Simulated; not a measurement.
Run report: C2H6ClNOSi, nudged elastic band

The run: nudged elastic band of C2H6ClNOSi. Method and program: RKS B3LYP-D4/def2-SVP.

It belongs to a series of runs on one base structure; here: band between the two ends. Figures and captions count atoms from 1; the log counts them from 0 in places.

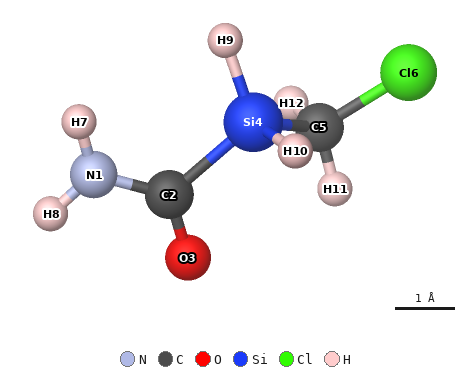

**Figure 1.** The structure as given in the input (ball-and-stick view, seen at a tilt; atoms are numbered from 1 in the order of the input). Bond lengths as drawn: C–Cl 1.81 Å, C–H 1.10 Å, C–N 1.36 Å, C–O 1.22 Å, C–Si 1.89 to 1.93 Å, H–N 1.01 to 1.02 Å and H–Si 1.49 Å.

The input:
```yaml
crystal:
  periodic: [false, false, false]
  atoms:
    - { symbol: "N", position_ang: [2.153744, 0.474845, -0.802622] }
    - { symbol: C, position_ang: [0.804469, 0.342983, -0.919191] }
    - { symbol: O, position_ang: [0.243962, 0.146265, -1.988877] }
    - { symbol: Si, position_ang: [-0.326659, 0.463904, 0.642738] }
    - { symbol: C, position_ang: [-1.564196, -0.949073, 0.438493] }
    - { symbol: Cl, position_ang: [-2.849207, -0.859303, 1.710984] }
    - { symbol: H, position_ang: [2.604552, 0.622373, 0.090901] }
    - { symbol: H, position_ang: [2.727426, 0.414793, -1.640175] }
    - { symbol: H, position_ang: [0.432021, 0.330864, 1.922221] }
    - { symbol: H, position_ang: [-1.02723, 1.774491, 0.609304] }
    - { symbol: H, position_ang: [-2.042384, -0.884604, -0.549057] }
    - { symbol: H, position_ang: [-1.079497, -1.932735, 0.51928] }
basis:
  gaussian: { orbitals: def2-SVP }
hamiltonian:
  xc: b3lyp
  dispersion: d4
neb:
  order_check: false
  images: 7
  f_tol: 0.05
  max_iterations: 60
  final_atoms:
    - { symbol: "N", position_ang: [1.78601211, 1.31104051, -1.0840361] }
    - { symbol: C, position_ang: [1.18332819, 0.32039302, -0.56441343] }
    - { symbol: O, position_ang: [1.44233368, -0.9307289, -1.01798186] }
    - { symbol: Si, position_ang: [-0.1241875, 0.28131286, 0.83278231] }
    - { symbol: C, position_ang: [-1.5827668, -0.76460454, 0.23408076] }
    - { symbol: Cl, position_ang: [-2.84656075, -0.86332081, 1.52886127] }
    - { symbol: H, position_ang: [1.50049509, 2.1969137, -0.66116787] }
    - { symbol: H, position_ang: [2.11324582, -0.83952025, -1.72103502] }
    - { symbol: H, position_ang: [0.46472211, -0.3269371, 2.05512257] }
    - { symbol: H, position_ang: [-0.54836973, 1.6819536, 1.10125575] }
    - { symbol: H, position_ang: [-2.05324862, -0.33492459, -0.66215713] }
    - { symbol: H, position_ang: [-1.25800261, -1.7867745, -0.00731226] }
  initial_path:
    images:
      - { positions_ang: [[2.153744, 0.474845, -0.802622], [0.804469, 0.342983, -0.919191], [0.243962, 0.146265, -1.988877], [-0.326659, 0.463904, 0.642738], [-1.564196, -0.949073, 0.438493], [-2.849207, -0.859303, 1.710984], [2.604552, 0.622373, 0.090901], [2.727426, 0.414793, -1.640175], [0.432021, 0.330864, 1.922221], [-1.02723, 1.774491, 0.609304], [-2.042384, -0.884604, -0.549057], [-1.079497, -1.932735, 0.51928]] }
      - { positions_ang: [[2.17542061, 0.57682117, -0.78995096], [0.86525599, 0.29894958, -0.88719968], [0.37327179, -0.03888074, -1.9229819], [-0.27939695, 0.41846017, 0.63787403], [-1.58081839, -0.92854808, 0.4010887], [-2.83684062, -0.82674527, 1.69517285], [2.56562561, 0.85854093, 0.06598495], [2.50102865, 0.3364158, -1.64546132], [0.44120452, 0.2352415, 1.93013047], [-0.93740453, 1.75170567, 0.65646429], [-2.07578838, -0.81346086, -0.55977178], [-1.13455729, -1.92369687, 0.45264934]] }
      - { positions_ang: [[2.19709723, 0.67879734, -0.77727992], [0.92604297, 0.25491616, -0.85520835], [0.50258158, -0.22402649, -1.85708679], [-0.2321349, 0.37301635, 0.63301006], [-1.59744079, -0.90802316, 0.3636844], [-2.82447424, -0.79418754, 1.67936169], [2.52669922, 1.09470886, 0.0410689], [2.27463129, 0.2580386, -1.65074764], [0.45038804, 0.13961901, 1.93803993], [-0.84757905, 1.72892035, 0.70362458], [-2.10919277, -0.74231773, -0.57048656], [-1.18961757, -1.91465875, 0.38601869]] }
      - { positions_ang: [[2.21877384, 0.78077351, -0.76460888], [0.98682996, 0.21088273, -0.82321703], [0.63189137, -0.40917223, -1.79119169], [-0.18487286, 0.32757252, 0.62814609], [-1.61406318, -0.88749824, 0.32628011], [-2.81210786, -0.76162981, 1.66355054], [2.48777283, 1.33087679, 0.01615285], [2.04823394, 0.1796614, -1.65603396], [0.45957156, 0.04399651, 1.9459494], [-0.75775358, 1.70613502, 0.75078488], [-2.14259715, -0.67117459, -0.58120133], [-1.24467786, -1.90562062, 0.31938803]] }
      - { positions_ang: [[2.24045045, 0.88274968, -0.75193784], [1.04761694, 0.16684931, -0.79122571], [0.76120116, -0.59431797, -1.72529658], [-0.13761081, 0.2821287, 0.62328212], [-1.63068558, -0.86697332, 0.28887581], [-2.79974148, -0.72907208, 1.64773938], [2.44884643, 1.56704472, -0.0087632], [1.82183658, 0.10128421, -1.66132028], [0.46875507, -0.05162598, 1.95385887], [-0.6679281, 1.68334969, 0.79794517], [-2.17600154, -0.60003146, -0.59191611], [-1.29973815, -1.89658249, 0.25275737]] }
      - { positions_ang: [[2.12684087, 0.98982238, -0.8349624], [1.08154475, 0.20523524, -0.73452264], [0.93148429, -0.6784207, -1.5484679], [-0.13425498, 0.28192474, 0.67565716], [-1.61870588, -0.84138113, 0.27517705], [-2.8114463, -0.76263426, 1.61801985], [2.2117586, 1.72451197, -0.17186436], [1.89468889, -0.13391691, -1.67624896], [0.46774683, -0.12045376, 1.97917479], [-0.63803851, 1.68300067, 0.87377282], [-2.14531331, -0.53375474, -0.60947637], [-1.28930426, -1.86913049, 0.18773996]] }
      - { positions_ang: [[2.01323128, 1.09689509, -0.91798697], [1.11547257, 0.24362117, -0.67781957], [1.10176742, -0.76252344, -1.37163922], [-0.13089915, 0.28172078, 0.72803221], [-1.60672619, -0.81578893, 0.26147829], [-2.82315111, -0.79619644, 1.58830033], [1.97467076, 1.88197921, -0.33496553], [1.9675412, -0.36911802, -1.69117765], [0.46673859, -0.18928154, 2.00449072], [-0.60814891, 1.68265165, 0.94960046], [-2.11462508, -0.46747802, -0.62703662], [-1.27887038, -1.8416785, 0.12272255]] }
      - { positions_ang: [[1.8996217, 1.2039678, -1.00101153], [1.14940038, 0.2820071, -0.6211165], [1.27205055, -0.84662617, -1.19481054], [-0.12754333, 0.28151682, 0.78040726], [-1.59474649, -0.79019674, 0.24777953], [-2.83485593, -0.82975863, 1.5585808], [1.73758293, 2.03944646, -0.4980667], [2.04039351, -0.60431914, -1.70610634], [0.46573035, -0.25810932, 2.02980664], [-0.57825932, 1.68230262, 1.02542811], [-2.08393685, -0.40120131, -0.64459688], [-1.26843649, -1.8142265, 0.05770515]] }
      - { positions_ang: [[1.78601211, 1.31104051, -1.0840361], [1.18332819, 0.32039302, -0.56441343], [1.44233368, -0.9307289, -1.01798186], [-0.1241875, 0.28131286, 0.83278231], [-1.5827668, -0.76460454, 0.23408076], [-2.84656075, -0.86332081, 1.52886127], [1.50049509, 2.1969137, -0.66116787], [2.11324582, -0.83952025, -1.72103502], [0.46472211, -0.3269371, 2.05512257], [-0.54836973, 1.6819536, 1.10125575], [-2.05324862, -0.33492459, -0.66215713], [-1.25800261, -1.7867745, -0.00731226]] }
```

Command:
```bash
dft run input.yaml --threads 2 --pin off --max-ram 3072MiB --backend cpu --events-out ev --progress --plain --runs-dir out
```

Output:
```
Engine: dft, aarch64-unknown-linux-gnu
Functional definition: B3LYP
  parameter a0 = 0.2
  parameter ax = 0.72
  parameter ac = 0.81
  exchange = (1 - a0 - ax)*slater_x + ax*b88_x + a0*exact_x
  correlation = (1 - ac)*vwn_rpa_c + ac*lyp_c
1308 factors; integrals over basis functions are off by at most 4.0e-4 eV
mean field evaluation 1: about -26091.4087 eV, gradient 6.3e1 eV
mean field evaluation 2: about -26076.4482 eV, gradient 1.0e2 eV
mean field evaluation 4: about -26099.5020 eV, gradient 6.9e0 eV
mean field evaluation 8: about -26099.6194 eV, gradient 5.6e-1 eV
mean field evaluation 16: about -26099.6201 eV, gradient 5.1e-5 eV
mean field -26099.62014124 eV, -959.1433492327 hartree, gradient 5.0e-5 eV, S^2 0.000000; 0 other end points of the search recorded, 0 dependent functions left out
the calculation of the forces begins
reference -26099.62041389 eV, -959.1433592525 hartree; 32, 32 occupied and 90, 90 virtual orbitals, 1308 factors
1310 factors; integrals over basis functions are off by at most 9.4e-4 eV
mean field evaluation 32: about -26099.0510 eV, gradient 5.6e-4 eV
mean field -26099.05103515 eV, -959.1224349698 hartree, gradient 2.6e-5 eV, S^2 0.000000; 0 other end points of the search recorded, 0 dependent functions left out
[... from here on the field's lines of each further geometry are left out, up to the last ...]
NEB iter   1: max|band force component| = 8.228e0 eV/Å  barrier→ = 4.1324 eV  barrier← = 3.5654 eV  Δτ_max = 0.1430 Å  (254 SCF iters)
NEB iter   2: max|band force component| = 4.172e0 eV/Å  barrier→ = 2.7416 eV  barrier← = 2.1746 eV  Δτ_max = 0.2000 Å  (217 SCF iters)
NEB iter   3: max|band force component| = 3.410e0 eV/Å  barrier→ = 2.2110 eV  barrier← = 1.6441 eV  Δτ_max = 0.1960 Å  (217 SCF iters)
NEB iter   4: max|band force component| = 1.879e0 eV/Å  barrier→ = 1.9313 eV  barrier← = 1.3643 eV  Δτ_max = 0.1622 Å  (223 SCF iters)
NEB iter   5: max|band force component| = 1.341e0 eV/Å  barrier→ = 1.9827 eV  barrier← = 1.4157 eV  Δτ_max = 0.0640 Å  (217 SCF iters)
NEB iter   6: max|band force component| = 5.747e-1 eV/Å  barrier→ = 1.9073 eV  barrier← = 1.3403 eV  Δτ_max = 0.0316 Å  (214 SCF iters)
NEB iter   7: max|band force component| = 2.292e-1 eV/Å  barrier→ = 1.9012 eV  barrier← = 1.3342 eV  CI = image 4  Δτ_max = 0.0788 Å  (209 SCF iters)
NEB iter   8: max|band force component| = 1.697e-1 eV/Å  barrier→ = 1.9017 eV  barrier← = 1.3348 eV  CI = image 4  Δτ_max = 0.0111 Å  (205 SCF iters)
the calculation of the forces begins
reference -26099.04372241 eV, -959.1221662314 hartree; 32, 32 occupied and 90, 90 virtual orbitals, 1310 factors
1309 factors; integrals over basis functions are off by at most 9.0e-4 eV
mean field -26097.71967473 eV, -959.0735083768 hartree, gradient 1.3e-5 eV, S^2 0.000000; 1 other end points of the search recorded, 0 dependent functions left out
the calculation of the forces begins
reference -26097.71994478 eV, -959.0735183008 hartree; 32, 32 occupied and 90, 90 virtual orbitals, 1309 factors
NEB iter   9: max|band force component| = 4.773e-2 eV/Å  barrier→ = 1.9015 eV  barrier← = 1.3345 eV  CI = image 4  Δτ_max = 0.0000 Å  (385 SCF iters)
```

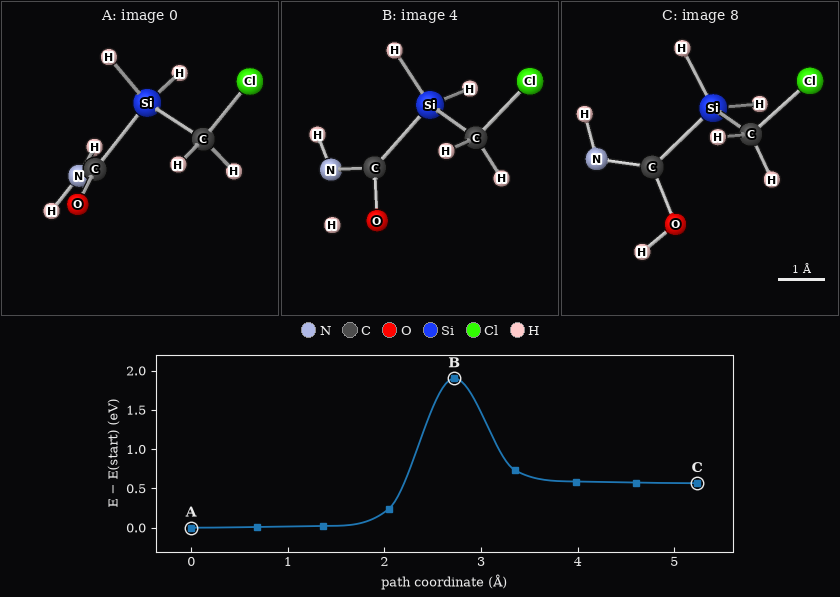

**Figure 2.** Images of the last band (counted from 0; ball-and-stick, seen at a tilt) above the energy along the path; the line is a cubic interpolation that uses the forces. The highest image is number 4, 1.901 eV above the start and 1.335 eV above the end (the climbing image); the end lies 0.567 eV above the start. The path is 5.24 Å long. The band converged in 9 iterations.

```
Total energy: -26098.17524346 eV, -959.0902502186 hartree
Atom 0 at     2.157164     0.862400    -0.854414 Å, force     0.002932    -0.001949    -0.038768 eV/Å
Atom 1 at     1.034406     0.235177    -0.625719 Å, force    -0.029086    -0.023597     0.003693 eV/Å
Atom 2 at     0.842077    -0.583622    -1.606904 Å, force     0.019196     0.007904    -0.006304 eV/Å
Atom 3 at    -0.243357     0.321151     0.794101 Å, force    -0.010417     0.009097     0.031875 eV/Å
Atom 4 at    -1.644983    -0.847515     0.317547 Å, force    -0.011546    -0.012946    -0.010437 eV/Å
Atom 5 at    -2.918049    -0.831651     1.606369 Å, force     0.008999     0.003802    -0.003161 eV/Å
Atom 6 at     2.573959     1.579251    -0.265528 Å, force     0.015377     0.011841     0.011737 eV/Å
Atom 7 at     1.987233     0.026517    -1.888793 Å, force    -0.002898     0.002799     0.020079 eV/Å
Atom 8 at     0.410417    -0.110944     2.057765 Å, force     0.007008    -0.002150    -0.000441 eV/Å
Atom 9 at    -0.730053     1.719713     0.929349 Å, force     0.005088     0.005154    -0.006007 eV/Å
Atom 10 at    -2.109924    -0.547231    -0.631977 Å, force    -0.004552    -0.001129    -0.000026 eV/Å
Atom 11 at    -1.281888    -1.878442     0.202202 Å, force    -0.000101     0.001174    -0.002240 eV/Å
Dipole moment:     0.254212     0.286289     0.142974 e Å
this run last wrote the band of iteration 9 to [file]
```

The last band as extended XYZ (Å, eV, eV/Å):
```
12
Properties=species:S:1:pos:R:3:forces:R:3 image=0 energy=-26100.07645
N     2.1537    0.4748   -0.8026   -0.0097  -0.0064  -0.0106
C     0.8045    0.3430   -0.9192    0.0030   0.0031   0.0103
O     0.2440    0.1463   -1.9889   -0.0038  -0.0013  -0.0058
Si   -0.3267    0.4639    0.6427    0.0008  -0.0015   0.0004
C    -1.5642   -0.9491    0.4385   -0.0016   0.0011   0.0020
Cl   -2.8492   -0.8593    1.7110    0.0017  -0.0001  -0.0009
H     2.6046    0.6224    0.0909    0.0034   0.0026   0.0053
H     2.7274    0.4148   -1.6402    0.0060   0.0021   0.0019
H     0.4320    0.3309    1.9222   -0.0001   0.0002   0.0000
H    -1.0272    1.7745    0.6093    0.0000   0.0005  -0.0008
H    -2.0424   -0.8846   -0.5491   -0.0004  -0.0003  -0.0010
H    -1.0795   -1.9327    0.5193    0.0005  -0.0001  -0.0007
12
Properties=species:S:1:pos:R:3:forces:R:3 image=1 energy=-26100.06713
N     2.1554    0.5921   -0.8249   -0.0020   0.0056  -0.0032
C     0.8510    0.2092   -0.8889   -0.0019   0.0064   0.0056
O     0.3408   -0.2395   -1.9067   -0.0052   0.0081  -0.0065
Si   -0.2875    0.3862    0.6665    0.0011  -0.0042   0.0007
C    -1.6305   -0.9168    0.4151    0.0008   0.0033  -0.0041
Cl   -2.8797   -0.7950    1.7202   -0.0007  -0.0006   0.0014
H     2.5659    0.9715    0.0186    0.0052  -0.0174   0.0035
H     2.7280    0.5264   -1.6628    0.0018  -0.0022   0.0022
H     0.4564    0.1639    1.9414   -0.0005   0.0073  -0.0018
H    -0.8821    1.7509    0.6806   -0.0053   0.0000  -0.0033
H    -2.1210   -0.7681   -0.5569    0.0006  -0.0066   0.0010
H    -1.2195   -1.9362    0.4317    0.0062   0.0002   0.0044
12
Properties=species:S:1:pos:R:3:forces:R:3 image=2 energy=-26100.05366
N     2.1325    0.6920   -0.8638   -0.0375  -0.0011  -0.0202
C     0.9108    0.0921   -0.8379   -0.0282   0.0122   0.0470
O     0.4938   -0.6015   -1.7555    0.0085  -0.0086  -0.0269
Si   -0.2492    0.3223    0.6998   -0.0195   0.0072   0.0080
C    -1.6773   -0.8725    0.3865    0.0184  -0.0108  -0.0229
Cl   -2.9118   -0.7453    1.7050    0.0105   0.0076   0.0031
H     2.4477    1.3019   -0.1205    0.0299  -0.0080  -0.0003
H     2.7079    0.5920   -1.6964    0.0093   0.0051   0.0179
H     0.4563   -0.0017    1.9735    0.0054   0.0051  -0.0051
H    -0.7445    1.7269    0.7708    0.0106  -0.0021  -0.0062
H    -2.1653   -0.6491   -0.5723   -0.0035  -0.0037   0.0046
H    -1.3239   -1.9122    0.3448   -0.0039  -0.0028   0.0010
12
Properties=species:S:1:pos:R:3:forces:R:3 image=3 energy=-26099.84030
N     2.1138    0.7682   -0.9102   -0.0963  -0.1648  -0.1550
C     0.9496    0.1240   -0.6839   -0.1636  -0.2219  -0.1133
O     0.6104   -0.7117   -1.5223   -0.4985  -0.2410   0.1494
Si   -0.2543    0.3306    0.7999   -0.0256   0.0150   0.0293
C    -1.6541   -0.8447    0.3287   -0.0217   0.0051   0.0302
Cl   -2.9418   -0.8277    1.6022   -0.0211  -0.0016   0.0164
H     2.5477    1.5047   -0.3617   -0.0489  -0.1707  -0.1945
H     2.4368    0.3785   -1.8003    0.8774   0.7236   0.1535
H     0.3951   -0.0833    2.0742    0.0041   0.0159   0.0220
H    -0.7393    1.7338    0.9194    0.0063   0.0166   0.0214
H    -2.1052   -0.5549   -0.6306   -0.0055   0.0070   0.0227
H    -1.2816   -1.8726    0.2185   -0.0065   0.0168   0.0178
12
Properties=species:S:1:pos:R:3:forces:R:3 image=4 energy=-26098.17497
N     2.1572    0.8624   -0.8544    0.0029  -0.0019  -0.0388
C     1.0344    0.2352   -0.6257   -0.0291  -0.0236   0.0037
O     0.8421   -0.5836   -1.6069    0.0192   0.0079  -0.0063
Si   -0.2434    0.3212    0.7941   -0.0104   0.0091   0.0319
C    -1.6450   -0.8475    0.3175   -0.0115  -0.0129  -0.0104
Cl   -2.9180   -0.8317    1.6064    0.0090   0.0038  -0.0032
H     2.5740    1.5793   -0.2655    0.0154   0.0118   0.0117
H     1.9872    0.0265   -1.8888   -0.0029   0.0028   0.0201
H     0.4104   -0.1109    2.0578    0.0070  -0.0022  -0.0004
H    -0.7301    1.7197    0.9293    0.0051   0.0052  -0.0060
H    -2.1099   -0.5472   -0.6320   -0.0046  -0.0011   0.0000
H    -1.2819   -1.8784    0.2022   -0.0001   0.0012  -0.0022
12
Properties=species:S:1:pos:R:3:forces:R:3 image=5 energy=-26099.34408
N     2.2083    1.0044   -0.7577    0.0934   0.2013   0.1630
C     1.1412    0.3261   -0.6095    0.1638   0.1526   0.0306
O     0.9366   -0.5741   -1.5968    0.0965   0.0422  -0.0326
Si   -0.2187    0.3476    0.7557    0.0478   0.0109  -0.0245
C    -1.6067   -0.8641    0.3112    0.0355   0.0079  -0.0286
Cl   -2.8865   -0.8271    1.5962    0.0524   0.0258  -0.0123
H     2.4259    1.7033   -0.0554   -0.1803   0.1276   0.3487
H     1.7519   -0.3591   -2.1128   -0.3828  -0.5745  -0.3769
H     0.4036   -0.0418    2.0503    0.0193   0.0040  -0.0238
H    -0.7587    1.7301    0.8615    0.0257  -0.0013  -0.0175
H    -2.0830   -0.6042   -0.6446    0.0114   0.0016  -0.0124
H    -1.2368   -1.8962    0.2358    0.0173   0.0018  -0.0136
12
Properties=species:S:1:pos:R:3:forces:R:3 image=6 energy=-26099.48827
N     2.0998    1.1745   -0.8048   -0.0071   0.0000  -0.0011
C     1.1654    0.3381   -0.6008    0.0078   0.0093   0.0018
O     1.0555   -0.7430   -1.4107   -0.0017  -0.0135   0.0030
Si   -0.1799    0.3427    0.7660   -0.0005  -0.0018   0.0046
C    -1.5746   -0.8362    0.2755   -0.0031   0.0010  -0.0020
Cl   -2.8537   -0.8354    1.5603    0.0055   0.0013  -0.0047
H     2.0820    1.9485   -0.1371   -0.0104   0.0111  -0.0010
H     1.7804   -0.6741   -2.0611   -0.0001  -0.0106  -0.0001
H     0.4369   -0.0995    2.0459    0.0014  -0.0041  -0.0003
H    -0.6844    1.7350    0.9103    0.0062   0.0002   0.0060
H    -2.0463   -0.5409   -0.6726    0.0009   0.0048  -0.0007
H    -1.2042   -1.8649    0.1631    0.0012   0.0025  -0.0057
12
Properties=species:S:1:pos:R:3:forces:R:3 image=7 energy=-26099.50228
N     1.9509    1.2690   -0.9413   -0.0059  -0.0008  -0.0039
C     1.1713    0.3312   -0.5849    0.0027   0.0033   0.0006
O     1.2401   -0.8670   -1.2154    0.0042  -0.0049   0.0055
Si   -0.1545    0.3136    0.7974    0.0015  -0.0013   0.0009
C    -1.5789   -0.8056    0.2546   -0.0017   0.0019  -0.0001
Cl   -2.8507   -0.8510    1.5451    0.0010  -0.0001  -0.0018
H     1.8001    2.1220   -0.3983   -0.0075   0.0051  -0.0065
H     1.9425   -0.7863   -1.8886    0.0036  -0.0037   0.0037
H     0.4516   -0.2110    2.0505    0.0003  -0.0059  -0.0002
H    -0.6173    1.7125    1.0033    0.0035  -0.0005   0.0057
H    -2.0513   -0.4498   -0.6723   -0.0001   0.0051   0.0005
H    -1.2268   -1.8328    0.0839   -0.0015   0.0018  -0.0044
12
Properties=species:S:1:pos:R:3:forces:R:3 image=8 energy=-26099.50948
N     1.7860    1.3110   -1.0840    0.0007   0.0022   0.0000
C     1.1833    0.3204   -0.5644   -0.0047  -0.0005   0.0008
O     1.4423   -0.9307   -1.0180   -0.0004  -0.0013   0.0024
Si   -0.1242    0.2813    0.8328    0.0013  -0.0018   0.0004
C    -1.5828   -0.7646    0.2341    0.0004   0.0008   0.0022
Cl   -2.8466   -0.8633    1.5289    0.0022   0.0004  -0.0013
H     1.5005    2.1969   -0.6612    0.0003  -0.0026  -0.0004
H     2.1132   -0.8395   -1.7210    0.0009   0.0024  -0.0006
H     0.4647   -0.3269    2.0551   -0.0012   0.0002  -0.0020
H    -0.5484    1.6820    1.1013    0.0008   0.0001  -0.0010
H    -2.0532   -0.3349   -0.6622    0.0002   0.0001  -0.0004
H    -1.2580   -1.7868   -0.0073   -0.0004  -0.0002  -0.0001
```

Key numbers:

- outcome: converged
- highest image above the start: 1.901 eV
- highest image above the end: 1.335 eV
- hardware: 2 threads of Arm Neoverse V1, 24 GiB of memory available, shared host
- wall time: 4.4 min (CPU time 8.7 min)
- peak memory: 0.31 GiB

Notes:

Whether the highest image is a saddle point, and of what order, was not checked.
